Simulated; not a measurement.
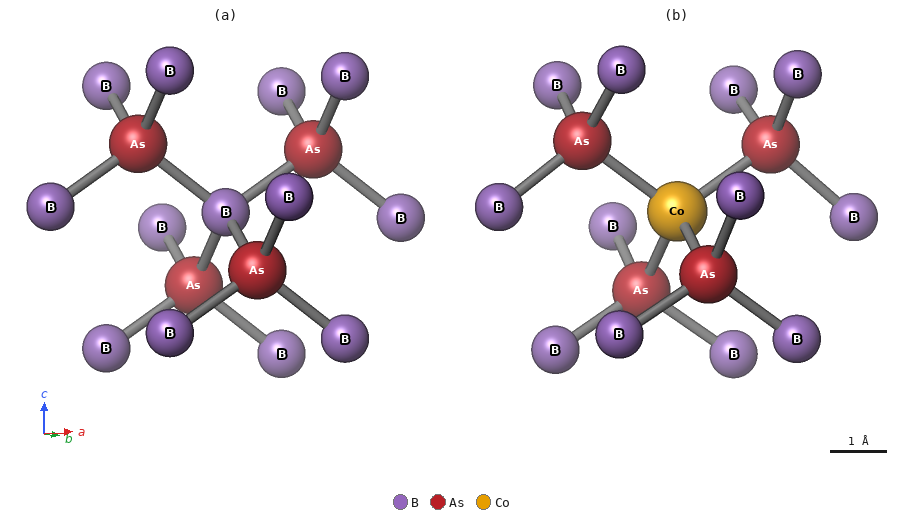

Left: perfect BAs. Right: the same region with one point defect, after relaxing the atoms in a supercell of 64 sites. A ball-and-stick model of the atoms within 3.8 Å of one point, seen from a free direction.

Level of theory: DFT, PBEsol, PAW, plane waves. (plane-wave cutoff 420 eV; k-point mesh 1 × 1 × 1; mesh shifted by (0.25, 0.25, 0.25); collinear spin) Fermi-Dirac smearing of 0.01 eV. A uniform background neutralises the charged cell. The axes drawn are those of the host's conventional cell.

Q: What kind of defect was made?

A: A boron atom is replaced by cobalt.

The charge state of the cell is +1.

Q: How does the lattice respond?

A: In the host the B atom has 4 As at 2.06 Å; the Co atom ends with 4 As at 2.20 Å. Of the host's atoms, an arsenic atom moves furthest from its site, by 0.16 Å. The cell's net moment is 1.00 μB.

Limits of the set-up: the cell is charged, on a uniform background, and energies carry no finite-size correction.

Cost: the PBEsol relaxation behind this (64 atoms in its input) took 7.8 s of wall time on one NVIDIA GB200 GPU, with 8 threads of Arm Neoverse V2. The machine was shared, so the time is rough. The program was a development build.
